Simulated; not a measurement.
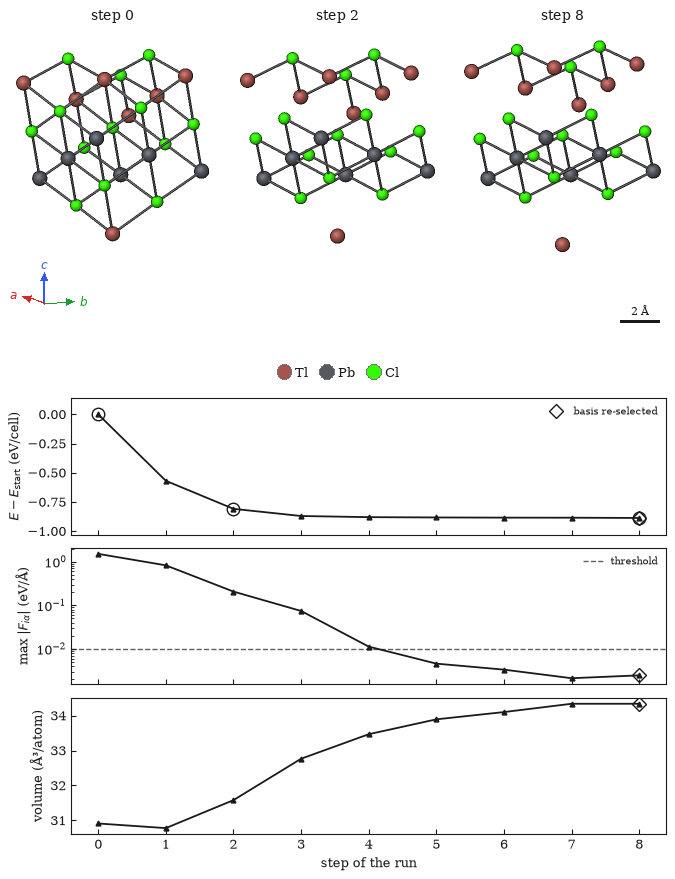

Frames of a relaxation of solid Tl2PbCl4 (built on the Bi2PbSe4-166 type type), marked on the history of the run. A ball-and-stick model of the atoms within 5.8 Å of the atom that moves most (axes of the conventional cell (3 times the calculation's cell)), seen from a free direction. Lengths and directions refer to the drawn axes.

These are results of DFT, PBEsol, plane waves, PAW, not measurements.

Input file:
```yaml
crystal:
  lattice:
    - [2.12918318, 1.22928448, 13.77828274]
    - [-2.12918318, 1.22928448, 13.77828274]
    - [0.0, -2.45856897, 13.77828274]
  atoms:
    - { symbol: Tl, position: [0.57432188, 0.57432188, 0.57432188] }
    - { symbol: Tl, position: [0.42567812, 0.42567812, 0.42567812] }
    - { symbol: Pb, position: [0.0, 0.0, 0.0] }
    - { symbol: Cl, position: [0.87074534, 0.87074534, 0.87074534] }
    - { symbol: Cl, position: [0.71198786, 0.71198786, 0.71198786] }
    - { symbol: Cl, position: [0.28801214, 0.28801214, 0.28801214] }
    - { symbol: Cl, position: [0.12925466, 0.12925466, 0.12925466] }
kpoints:
  mp_grid: { grid: [6, 6, 6] }
hamiltonian:
  xc: pbesol
scf:
  occupations: { method: fermi_dirac, width: 0.03 }
relax:
  f_tol: 0.01
  cell: {}
  max_steps: 120
```

Command:
```bash
dft run input.yaml --threads 4 --pin off --max-ram 4608MiB --backend cpu --events-out ev --progress --plain --runs-dir out
```

> What happens along the run?

Over 7 accepted moves (8 points after the start) the energy falls by 0.887 eV per cell of the calculation. Largest force component: 1.5 eV/Å at the start, 0.0025 eV/Å at the end. Pressure: −0.51 GPa at the start and 0.00 GPa at the end. At 1 point the geometry stayed and the basis and grid were re-selected for the new cell (energy shift of 2.1 meV per cell of the calculation at most each time). The largest moves relative to the cell, 0.54 Å, are those of Cl5 and Cl6. Cl5 goes along −c. Largest moves by element: Cl 0.54 Å, Tl 0.35 Å. Pb stays in place. The volume changes by +11.1 %, with a = b 4.258 → 4.348 Å (+2.1 %), c 41.335 → 44.052 Å (+6.6 %). Some distances before and after: Tl1–Cl6 3.134 → 3.882 Å, Pb3–Cl5 3.091 → 2.902 Å, Tl2–Cl7 2.893 → 2.859 Å. Among the angles between lasting bonds that change: Cl5–Pb3–Cl6 92.9° → 83.0°, Pb3–Cl5–Pb3 87.1° → 97.0°, Cl5–Pb3–Cl5 87.1° → 97.0°. The space group stays R-3m (No. 166). The run took 40 s on 4 threads of Arm Neoverse V1, on a shared host, peak memory 0.74 GiB. Energy changes below include the shifts from bases selected anew. From step 0 to 2: Cl atoms move most (0.39 Å), volume +2.2 %, energy −0.809 eV per cell of the calculation. From step 2 to 8: Tl atoms move most (0.21 Å), volume +8.7 %, energy −78.1 meV per cell of the calculation.

| step | E − E(0), meV/atom | largest force component, eV/Å | pressure, GPa | volume, Å³/atom | note |
| --- | --- | --- | --- | --- | --- |
| 0 | 0.00 | 1.5151 | -0.51 | 30.911 |  |
| 1 | -81.26 | 0.8262 | 0.47 | 30.779 |  |
| 2 | -115.54 | 0.2065 | 0.74 | 31.580 |  |
| 3 | -124.30 | 0.0742 | 0.15 | 32.764 |  |
| 4 | -125.71 | 0.0113 | 0.13 | 33.466 |  |
| 5 | -126.08 | 0.0046 | 0.00 | 33.892 |  |
| 6 | -126.30 | 0.0033 | -0.01 | 34.100 |  |
| 7 | -126.39 | 0.0021 | 0.00 | 34.338 |  |
| 8 | -126.70 | 0.0025 | 0.00 | 34.338 | same geometry, new basis |
